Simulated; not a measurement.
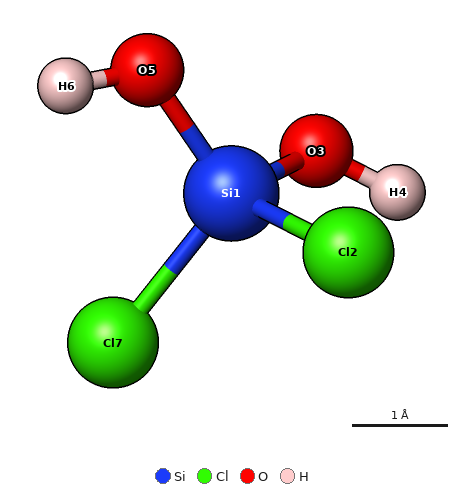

**Figure 1.** The input geometry (ball-and-stick view, seen at a tilt; atoms are numbered from 1 in the order of the input). Bond lengths as drawn: Cl–Si 2.05 Å, H–O 0.96 Å and O–Si 1.63 Å.

## Molecular dynamics of SiH2Cl2O2 (part 1 of 2)

SiH2Cl2O2, computed with RKS PBE0/6-31G*.

It belongs to a series of runs on one base structure; here: dynamics from the start. Figures and captions count atoms from 1; the log counts them from 0 in places.

## The input
```yaml
crystal:
  periodic: [false, false, false]
  atoms:
    - { symbol: Si, position_ang: [-0.052908, -0.10036, -0.095045] }
    - { symbol: Cl, position_ang: [0.124553, -0.137638, 1.948729] }
    - { symbol: O, position_ang: [1.425065, -0.159066, -0.774281] }
    - { symbol: H, position_ang: [2.118892, -0.616569, -0.285332] }
    - { symbol: O, position_ang: [-0.753243, 1.271624, -0.620779] }
    - { symbol: H, position_ang: [-1.713993, 1.274262, -0.702462] }
    - { symbol: Cl, position_ang: [-1.207164, -1.711451, -0.626831] }
basis:
  gaussian: { orbitals: "6-31G*" }
hamiltonian:
  xc: pbe0
md:
  timestep: 0.5
  n_steps: 150
  ensemble: nve_milne
  temperature: 2000.0
  initial_velocities: maxwell_boltzmann
  seed: 712675
```

Machine: 2 threads of Arm Neoverse V2, 24 GiB of memory available, shared host.

Launch command:
```bash
dft run input.yaml --threads 2 --pin off --max-ram 3072MiB --backend cpu --events-out ev --progress --plain --runs-dir out
```

## Output
```
Engine: dft, aarch64-unknown-linux-gnu
Functional definition: PBE0
  parameter a = 0.25
  parameter kappa = 0.804
  parameter beta = 0.06672455060314922
  exchange = (1 - a)*pbe_x(kappa = kappa, mu = beta*pi^2/3) + a*exact_x
  correlation = pbe_c(beta = beta)
892 factors; integrals over basis functions are off by at most 3.4e-4 eV
mean field evaluation 1: about -37030.8542 eV, gradient 6.2e1 eV
mean field evaluation 2: about -37020.9215 eV, gradient 9.7e1 eV
mean field evaluation 4: about -37037.3955 eV, gradient 1.9e0 eV
mean field evaluation 8: about -37037.4257 eV, gradient 9.1e-2 eV
mean field evaluation 16: about -37037.4257 eV, gradient 4.9e-6 eV
mean field -37037.42568863 eV, -1361.1002891884 hartree, gradient 4.9e-6 eV, S^2 0.000000; 0 other end points of the search recorded, 0 dependent functions left out
the calculation of the forces begins
reference -37037.42571222 eV, -1361.1002900554 hartree; 33, 33 occupied and 58, 58 virtual orbitals, 892 factors
md step     0: t =     0.00 fs  T =  2000.0 K  F+E_penalty+E_count = -37037.42568863 eV  E_kin = 1.292600 eV  conserved = -37036.13308864 eV  (26 SCF iters)
these checks for a lower state are left out or cut short: starts, cluster_reference, orbital_swaps, neighbouring_geometries, increment
892 factors; integrals over basis functions are off by at most 3.5e-4 eV
mean field -37037.41572662 eV, -1361.0999230911 hartree, gradient 7.8e-6 eV, S^2 0.000000; 0 other end points of the search recorded, 0 dependent functions left out
the calculation of the forces begins
reference -37037.41575017 eV, -1361.0999239566 hartree; 33, 33 occupied and 58, 58 virtual orbitals, 892 factors
md step     1: t =     0.50 fs  T =  1984.9 K  F+E_penalty+E_count = -37037.41572662 eV  E_kin = 1.282813 eV  conserved = -37036.13291321 eV  (28 SCF iters)
[... from here on the SCF iterations and repeated set-up lines of each step are left out, up to the last step ...]
md step     2: t =     1.00 fs  T =  1944.5 K  F+E_penalty+E_count = -37037.38976454 eV  E_kin = 1.256712 eV  conserved = -37036.13305278 eV  (28 SCF iters)
md step     3: t =     1.50 fs  T =  1894.1 K  F+E_penalty+E_count = -37037.35734454 eV  E_kin = 1.224150 eV  conserved = -37036.13319484 eV  (28 SCF iters)
md step     4: t =     2.00 fs  T =  1850.6 K  F+E_penalty+E_count = -37037.32916451 eV  E_kin = 1.196029 eV  conserved = -37036.13313532 eV  (30 SCF iters)
md step     5: t =     2.50 fs  T =  1821.6 K  F+E_penalty+E_count = -37037.31045693 eV  E_kin = 1.177323 eV  conserved = -37036.13313441 eV  (29 SCF iters)
md step     6: t =     3.00 fs  T =  1801.8 K  F+E_penalty+E_count = -37037.29754235 eV  E_kin = 1.164484 eV  conserved = -37036.13305882 eV  (31 SCF iters)
md step     7: t =     3.50 fs  T =  1775.8 K  F+E_penalty+E_count = -37037.28085844 eV  E_kin = 1.147710 eV  conserved = -37036.13314837 eV  (30 SCF iters)
md step     8: t =     4.00 fs  T =  1731.2 K  F+E_penalty+E_count = -37037.25205044 eV  E_kin = 1.118902 eV  conserved = -37036.13314810 eV  (30 SCF iters)
md step     9: t =     4.50 fs  T =  1664.1 K  F+E_penalty+E_count = -37037.20847816 eV  E_kin = 1.075500 eV  conserved = -37036.13297840 eV  (30 SCF iters)
md step    10: t =     5.00 fs  T =  1579.3 K  F+E_penalty+E_count = -37037.15383782 eV  E_kin = 1.020707 eV  conserved = -37036.13313087 eV  (30 SCF iters)
md step    11: t =     5.50 fs  T =  1489.3 K  F+E_penalty+E_count = -37037.09564997 eV  E_kin = 0.962513 eV  conserved = -37036.13313680 eV  (30 SCF iters)
md step    12: t =     6.00 fs  T =  1406.2 K  F+E_penalty+E_count = -37037.04188213 eV  E_kin = 0.908823 eV  conserved = -37036.13305947 eV  (30 SCF iters)
md step    13: t =     6.50 fs  T =  1338.7 K  F+E_penalty+E_count = -37036.99826329 eV  E_kin = 0.865175 eV  conserved = -37036.13308874 eV  (24 SCF iters)
md step    14: t =     7.00 fs  T =  1288.8 K  F+E_penalty+E_count = -37036.96606751 eV  E_kin = 0.832978 eV  conserved = -37036.13308901 eV  (31 SCF iters)
md step    15: t =     7.50 fs  T =  1251.3 K  F+E_penalty+E_count = -37036.94185096 eV  E_kin = 0.808685 eV  conserved = -37036.13316636 eV  (30 SCF iters)
md step    16: t =     8.00 fs  T =  1215.8 K  F+E_penalty+E_count = -37036.91882100 eV  E_kin = 0.785786 eV  conserved = -37036.13303495 eV  (31 SCF iters)
md step    17: t =     8.50 fs  T =  1170.3 K  F+E_penalty+E_count = -37036.88940229 eV  E_kin = 0.756353 eV  conserved = -37036.13304975 eV  (26 SCF iters)
md step    18: t =     9.00 fs  T =  1107.9 K  F+E_penalty+E_count = -37036.84922443 eV  E_kin = 0.716010 eV  conserved = -37036.13321481 eV  (31 SCF iters)
md step    19: t =     9.50 fs  T =  1032.2 K  F+E_penalty+E_count = -37036.80017833 eV  E_kin = 0.667122 eV  conserved = -37036.13305622 eV  (31 SCF iters)
md step    20: t =    10.00 fs  T =   955.8 K  F+E_penalty+E_count = -37036.75081460 eV  E_kin = 0.617722 eV  conserved = -37036.13309223 eV  (31 SCF iters)
md step    21: t =    10.50 fs  T =   895.9 K  F+E_penalty+E_count = -37036.71215403 eV  E_kin = 0.578988 eV  conserved = -37036.13316566 eV  (30 SCF iters)
md step    22: t =    11.00 fs  T =   862.3 K  F+E_penalty+E_count = -37036.69043404 eV  E_kin = 0.557277 eV  conserved = -37036.13315687 eV  (25 SCF iters)
md step    23: t =    11.50 fs  T =   850.9 K  F+E_penalty+E_count = -37036.68309139 eV  E_kin = 0.549959 eV  conserved = -37036.13313278 eV  (31 SCF iters)
md step    24: t =    12.00 fs  T =   847.1 K  F+E_penalty+E_count = -37036.68050603 eV  E_kin = 0.547494 eV  conserved = -37036.13301204 eV  (30 SCF iters)
md step    25: t =    12.50 fs  T =   834.5 K  F+E_penalty+E_count = -37036.67253561 eV  E_kin = 0.539358 eV  conserved = -37036.13317790 eV  (30 SCF iters)
md step    26: t =    13.00 fs  T =   806.3 K  F+E_penalty+E_count = -37036.65424507 eV  E_kin = 0.521129 eV  conserved = -37036.13311570 eV  (30 SCF iters)
md step    27: t =    13.50 fs  T =   764.5 K  F+E_penalty+E_count = -37036.62706163 eV  E_kin = 0.494083 eV  conserved = -37036.13297888 eV  (30 SCF iters)
md step    28: t =    14.00 fs  T =   717.7 K  F+E_penalty+E_count = -37036.59698228 eV  E_kin = 0.463830 eV  conserved = -37036.13315270 eV  (30 SCF iters)
md step    29: t =    14.50 fs  T =   677.8 K  F+E_penalty+E_count = -37036.57120510 eV  E_kin = 0.438089 eV  conserved = -37036.13311641 eV  (30 SCF iters)
md step    30: t =    15.00 fs  T =   653.3 K  F+E_penalty+E_count = -37036.55532129 eV  E_kin = 0.422251 eV  conserved = -37036.13307029 eV  (30 SCF iters)
md step    31: t =    15.50 fs  T =   647.3 K  F+E_penalty+E_count = -37036.55141136 eV  E_kin = 0.418338 eV  conserved = -37036.13307305 eV  (30 SCF iters)
md step    32: t =    16.00 fs  T =   655.7 K  F+E_penalty+E_count = -37036.55690944 eV  E_kin = 0.423809 eV  conserved = -37036.13309999 eV  (29 SCF iters)
md step    33: t =    16.50 fs  T =   669.1 K  F+E_penalty+E_count = -37036.56557887 eV  E_kin = 0.432412 eV  conserved = -37036.13316688 eV  (30 SCF iters)
md step    34: t =    17.00 fs  T =   675.6 K  F+E_penalty+E_count = -37036.56964441 eV  E_kin = 0.436642 eV  conserved = -37036.13300211 eV  (30 SCF iters)
md step    35: t =    17.50 fs  T =   665.0 K  F+E_penalty+E_count = -37036.56285076 eV  E_kin = 0.429761 eV  conserved = -37036.13308992 eV  (27 SCF iters)
md step    36: t =    18.00 fs  T =   635.6 K  F+E_penalty+E_count = -37036.54396163 eV  E_kin = 0.410760 eV  conserved = -37036.13320206 eV  (28 SCF iters)
md step    37: t =    18.50 fs  T =   595.8 K  F+E_penalty+E_count = -37036.51813735 eV  E_kin = 0.385097 eV  conserved = -37036.13303986 eV  (30 SCF iters)
md step    38: t =    19.00 fs  T =   560.0 K  F+E_penalty+E_count = -37036.49504708 eV  E_kin = 0.361933 eV  conserved = -37036.13311381 eV  (30 SCF iters)
md step    39: t =    19.50 fs  T =   541.5 K  F+E_penalty+E_count = -37036.48309539 eV  E_kin = 0.349952 eV  conserved = -37036.13314331 eV  (31 SCF iters)
md step    40: t =    20.00 fs  T =   542.5 K  F+E_penalty+E_count = -37036.48375264 eV  E_kin = 0.350600 eV  conserved = -37036.13315216 eV  (30 SCF iters)
md step    41: t =    20.50 fs  T =   553.8 K  F+E_penalty+E_count = -37036.49103686 eV  E_kin = 0.357937 eV  conserved = -37036.13309951 eV  (31 SCF iters)
md step    42: t =    21.00 fs  T =   561.0 K  F+E_penalty+E_count = -37036.49560429 eV  E_kin = 0.362583 eV  conserved = -37036.13302168 eV  (31 SCF iters)
md step    43: t =    21.50 fs  T =   553.2 K  F+E_penalty+E_count = -37036.49070292 eV  E_kin = 0.357524 eV  conserved = -37036.13317887 eV  (31 SCF iters)
md step    44: t =    22.00 fs  T =   529.4 K  F+E_penalty+E_count = -37036.47525326 eV  E_kin = 0.342176 eV  conserved = -37036.13307689 eV  (31 SCF iters)
md step    45: t =    22.50 fs  T =   495.5 K  F+E_penalty+E_count = -37036.45326191 eV  E_kin = 0.320244 eV  conserved = -37036.13301834 eV  (30 SCF iters)
md step    46: t =    23.00 fs  T =   461.7 K  F+E_penalty+E_count = -37036.43154578 eV  E_kin = 0.298404 eV  conserved = -37036.13314160 eV  (30 SCF iters)
md step    47: t =    23.50 fs  T =   438.9 K  F+E_penalty+E_count = -37036.41675765 eV  E_kin = 0.283660 eV  conserved = -37036.13309814 eV  (25 SCF iters)
md step    48: t =    24.00 fs  T =   433.6 K  F+E_penalty+E_count = -37036.41333607 eV  E_kin = 0.280243 eV  conserved = -37036.13309295 eV  (24 SCF iters)
md step    49: t =    24.50 fs  T =   447.2 K  F+E_penalty+E_count = -37036.42207639 eV  E_kin = 0.289026 eV  conserved = -37036.13305009 eV  (25 SCF iters)
md step    50: t =    25.00 fs  T =   474.2 K  F+E_penalty+E_count = -37036.43960249 eV  E_kin = 0.306487 eV  conserved = -37036.13311586 eV  (31 SCF iters)
md step    51: t =    25.50 fs  T =   505.3 K  F+E_penalty+E_count = -37036.45974025 eV  E_kin = 0.326581 eV  conserved = -37036.13315886 eV  (31 SCF iters)
md step    52: t =    26.00 fs  T =   530.3 K  F+E_penalty+E_count = -37036.47574416 eV  E_kin = 0.342760 eV  conserved = -37036.13298397 eV  (31 SCF iters)
md step    53: t =    26.50 fs  T =   542.0 K  F+E_penalty+E_count = -37036.48341117 eV  E_kin = 0.350287 eV  conserved = -37036.13312441 eV  (30 SCF iters)
md step    54: t =    27.00 fs  T =   542.7 K  F+E_penalty+E_count = -37036.48395889 eV  E_kin = 0.350779 eV  conserved = -37036.13318016 eV  (26 SCF iters)
md step    55: t =    27.50 fs  T =   543.6 K  F+E_penalty+E_count = -37036.48437726 eV  E_kin = 0.351327 eV  conserved = -37036.13304981 eV  (31 SCF iters)
md step    56: t =    28.00 fs  T =   559.0 K  F+E_penalty+E_count = -37036.49442391 eV  E_kin = 0.361297 eV  conserved = -37036.13312705 eV  (24 SCF iters)
md step    57: t =    28.50 fs  T =   599.2 K  F+E_penalty+E_count = -37036.52038336 eV  E_kin = 0.387251 eV  conserved = -37036.13313194 eV  (25 SCF iters)
md step    58: t =    29.00 fs  T =   661.5 K  F+E_penalty+E_count = -37036.56068157 eV  E_kin = 0.427506 eV  conserved = -37036.13317582 eV  (31 SCF iters)
md step    59: t =    29.50 fs  T =   733.3 K  F+E_penalty+E_count = -37036.60701176 eV  E_kin = 0.473949 eV  conserved = -37036.13306299 eV  (31 SCF iters)
md step    60: t =    30.00 fs  T =   798.8 K  F+E_penalty+E_count = -37036.64929228 eV  E_kin = 0.516261 eV  conserved = -37036.13303133 eV  (30 SCF iters)
md step    61: t =    30.50 fs  T =   848.0 K  F+E_penalty+E_count = -37036.68125566 eV  E_kin = 0.548052 eV  conserved = -37036.13320415 eV  (31 SCF iters)
md step    62: t =    31.00 fs  T =   881.0 K  F+E_penalty+E_count = -37036.70245579 eV  E_kin = 0.569416 eV  conserved = -37036.13303944 eV  (31 SCF iters)
md step    63: t =    31.50 fs  T =   903.7 K  F+E_penalty+E_count = -37036.71707419 eV  E_kin = 0.584040 eV  conserved = -37036.13303381 eV  (29 SCF iters)
md step    64: t =    32.00 fs  T =   925.6 K  F+E_penalty+E_count = -37036.73135358 eV  E_kin = 0.598197 eV  conserved = -37036.13315681 eV  (31 SCF iters)
md step    65: t =    32.50 fs  T =   955.6 K  F+E_penalty+E_count = -37036.75065987 eV  E_kin = 0.617573 eV  conserved = -37036.13308661 eV  (30 SCF iters)
md step    66: t =    33.00 fs  T =   997.3 K  F+E_penalty+E_count = -37036.77765183 eV  E_kin = 0.644565 eV  conserved = -37036.13308700 eV  (30 SCF iters)
md step    67: t =    33.50 fs  T =  1048.9 K  F+E_penalty+E_count = -37036.81097713 eV  E_kin = 0.677925 eV  conserved = -37036.13305210 eV  (29 SCF iters)
md step    68: t =    34.00 fs  T =  1101.8 K  F+E_penalty+E_count = -37036.84520061 eV  E_kin = 0.712062 eV  conserved = -37036.13313869 eV  (30 SCF iters)
md step    69: t =    34.50 fs  T =  1144.3 K  F+E_penalty+E_count = -37036.87268522 eV  E_kin = 0.739552 eV  conserved = -37036.13313370 eV  (29 SCF iters)
md step    70: t =    35.00 fs  T =  1165.6 K  F+E_penalty+E_count = -37036.88628816 eV  E_kin = 0.753302 eV  conserved = -37036.13298648 eV  (30 SCF iters)
md step    71: t =    35.50 fs  T =  1160.1 K  F+E_penalty+E_count = -37036.88294597 eV  E_kin = 0.749784 eV  conserved = -37036.13316219 eV  (28 SCF iters)
md step    72: t =    36.00 fs  T =  1134.3 K  F+E_penalty+E_count = -37036.86622908 eV  E_kin = 0.733070 eV  conserved = -37036.13315878 eV  (28 SCF iters)
md step    73: t =    36.50 fs  T =  1102.3 K  F+E_penalty+E_count = -37036.84548059 eV  E_kin = 0.712415 eV  conserved = -37036.13306558 eV  (28 SCF iters)
md step    74: t =    37.00 fs  T =  1079.9 K  F+E_penalty+E_count = -37036.83105398 eV  E_kin = 0.697922 eV  conserved = -37036.13313225 eV  (28 SCF iters)
md step    75: t =    37.50 fs  T =  1074.2 K  F+E_penalty+E_count = -37036.82739357 eV  E_kin = 0.694262 eV  conserved = -37036.13313150 eV  (30 SCF iters)
md step    76: t =    38.00 fs  T =  1078.8 K  F+E_penalty+E_count = -37036.83043848 eV  E_kin = 0.697256 eV  conserved = -37036.13318239 eV  (30 SCF iters)
md step    77: t =    38.50 fs  T =  1080.1 K  F+E_penalty+E_count = -37036.83109998 eV  E_kin = 0.698071 eV  conserved = -37036.13302917 eV  (29 SCF iters)
md step    78: t =    39.00 fs  T =  1064.9 K  F+E_penalty+E_count = -37036.82131362 eV  E_kin = 0.688252 eV  conserved = -37036.13306127 eV  (29 SCF iters)
md step    79: t =    39.50 fs  T =  1029.6 K  F+E_penalty+E_count = -37036.79860783 eV  E_kin = 0.665414 eV  conserved = -37036.13319337 eV  (29 SCF iters)
md step    80: t =    40.00 fs  T =   979.8 K  F+E_penalty+E_count = -37036.76627753 eV  E_kin = 0.633258 eV  conserved = -37036.13301918 eV  (30 SCF iters)
md step    81: t =    40.50 fs  T =   925.5 K  F+E_penalty+E_count = -37036.73120103 eV  E_kin = 0.598134 eV  conserved = -37036.13306710 eV  (30 SCF iters)
md step    82: t =    41.00 fs  T =   878.4 K  F+E_penalty+E_count = -37036.70083851 eV  E_kin = 0.567707 eV  conserved = -37036.13313109 eV  (30 SCF iters)
md step    83: t =    41.50 fs  T =   846.9 K  F+E_penalty+E_count = -37036.68045585 eV  E_kin = 0.547361 eV  conserved = -37036.13309440 eV  (30 SCF iters)
md step    84: t =    42.00 fs  T =   833.3 K  F+E_penalty+E_count = -37036.67162497 eV  E_kin = 0.538534 eV  conserved = -37036.13309127 eV  (29 SCF iters)
md step    85: t =    42.50 fs  T =   832.9 K  F+E_penalty+E_count = -37036.67132486 eV  E_kin = 0.538294 eV  conserved = -37036.13303075 eV  (30 SCF iters)
md step    86: t =    43.00 fs  T =   835.1 K  F+E_penalty+E_count = -37036.67290498 eV  E_kin = 0.539737 eV  conserved = -37036.13316772 eV  (30 SCF iters)
md step    87: t =    43.50 fs  T =   829.3 K  F+E_penalty+E_count = -37036.66906026 eV  E_kin = 0.535950 eV  conserved = -37036.13311030 eV  (30 SCF iters)
md step    88: t =    44.00 fs  T =   808.4 K  F+E_penalty+E_count = -37036.65549614 eV  E_kin = 0.522499 eV  conserved = -37036.13299671 eV  (29 SCF iters)
md step    89: t =    44.50 fs  T =   775.7 K  F+E_penalty+E_count = -37036.63449465 eV  E_kin = 0.501308 eV  conserved = -37036.13318713 eV  (29 SCF iters)
md step    90: t =    45.00 fs  T =   745.7 K  F+E_penalty+E_count = -37036.61509889 eV  E_kin = 0.481951 eV  conserved = -37036.13314791 eV  (29 SCF iters)
md step    91: t =    45.50 fs  T =   735.8 K  F+E_penalty+E_count = -37036.60867100 eV  E_kin = 0.475562 eV  conserved = -37036.13310879 eV  (30 SCF iters)
md step    92: t =    46.00 fs  T =   756.0 K  F+E_penalty+E_count = -37036.62171383 eV  E_kin = 0.488606 eV  conserved = -37036.13310765 eV  (27 SCF iters)
md step    93: t =    46.50 fs  T =   801.3 K  F+E_penalty+E_count = -37036.65103475 eV  E_kin = 0.517893 eV  conserved = -37036.13314142 eV  (29 SCF iters)
md step    94: t =    47.00 fs  T =   856.2 K  F+E_penalty+E_count = -37036.68657196 eV  E_kin = 0.553385 eV  conserved = -37036.13318650 eV  (29 SCF iters)
md step    95: t =    47.50 fs  T =   905.4 K  F+E_penalty+E_count = -37036.71810854 eV  E_kin = 0.585129 eV  conserved = -37036.13297929 eV  (29 SCF iters)
md step    96: t =    48.00 fs  T =   940.0 K  F+E_penalty+E_count = -37036.74063768 eV  E_kin = 0.607540 eV  conserved = -37036.13309769 eV  (30 SCF iters)
md step    97: t =    48.50 fs  T =   963.2 K  F+E_penalty+E_count = -37036.75572491 eV  E_kin = 0.622545 eV  conserved = -37036.13318040 eV  (29 SCF iters)
md step    98: t =    49.00 fs  T =   984.4 K  F+E_penalty+E_count = -37036.76921633 eV  E_kin = 0.636202 eV  conserved = -37036.13301401 eV  (31 SCF iters)
md step    99: t =    49.50 fs  T =  1013.7 K  F+E_penalty+E_count = -37036.78822795 eV  E_kin = 0.655134 eV  conserved = -37036.13309405 eV  (30 SCF iters)
md step   100: t =    50.00 fs  T =  1059.6 K  F+E_penalty+E_count = -37036.81793886 eV  E_kin = 0.684823 eV  conserved = -37036.13311630 eV  (30 SCF iters)
md step   101: t =    50.50 fs  T =  1123.7 K  F+E_penalty+E_count = -37036.85939269 eV  E_kin = 0.726275 eV  conserved = -37036.13311755 eV  (30 SCF iters)
md step   102: t =    51.00 fs  T =  1200.5 K  F+E_penalty+E_count = -37036.90893520 eV  E_kin = 0.775858 eV  conserved = -37036.13307713 eV  (31 SCF iters)
md step   103: t =    51.50 fs  T =  1277.7 K  F+E_penalty+E_count = -37036.95881136 eV  E_kin = 0.825776 eV  conserved = -37036.13303510 eV  (30 SCF iters)
md step   104: t =    52.00 fs  T =  1341.3 K  F+E_penalty+E_count = -37037.00009001 eV  E_kin = 0.866898 eV  conserved = -37036.13319211 eV  (29 SCF iters)
md step   105: t =    52.50 fs  T =  1382.7 K  F+E_penalty+E_count = -37037.02671433 eV  E_kin = 0.893640 eV  conserved = -37036.13307456 eV  (30 SCF iters)
md step   106: t =    53.00 fs  T =  1401.7 K  F+E_penalty+E_count = -37037.03894238 eV  E_kin = 0.905904 eV  conserved = -37036.13303821 eV  (30 SCF iters)
md step   107: t =    53.50 fs  T =  1409.8 K  F+E_penalty+E_count = -37037.04431612 eV  E_kin = 0.911125 eV  conserved = -37036.13319062 eV  (30 SCF iters)
md step   108: t =    54.00 fs  T =  1424.1 K  F+E_penalty+E_count = -37037.05351605 eV  E_kin = 0.920379 eV  conserved = -37036.13313710 eV  (31 SCF iters)
md step   109: t =    54.50 fs  T =  1455.0 K  F+E_penalty+E_count = -37037.07351425 eV  E_kin = 0.940380 eV  conserved = -37036.13313424 eV  (29 SCF iters)
md step   110: t =    55.00 fs  T =  1500.0 K  F+E_penalty+E_count = -37037.10251090 eV  E_kin = 0.969443 eV  conserved = -37036.13306764 eV  (29 SCF iters)
md step   111: t =    55.50 fs  T =  1544.2 K  F+E_penalty+E_count = -37037.13118029 eV  E_kin = 0.998031 eV  conserved = -37036.13314977 eV  (25 SCF iters)
md step   112: t =    56.00 fs  T =  1572.6 K  F+E_penalty+E_count = -37037.14949285 eV  E_kin = 1.016340 eV  conserved = -37036.13315252 eV  (29 SCF iters)
md step   113: t =    56.50 fs  T =  1577.1 K  F+E_penalty+E_count = -37037.15227573 eV  E_kin = 1.019303 eV  conserved = -37036.13297252 eV  (29 SCF iters)
```

The PBE0/6-31G* dynamics run behind this (7 atoms in its input) needed 5.7 min of wall time on 2 threads of Arm Neoverse V2. The machine was shared with other jobs. The program was a development build.
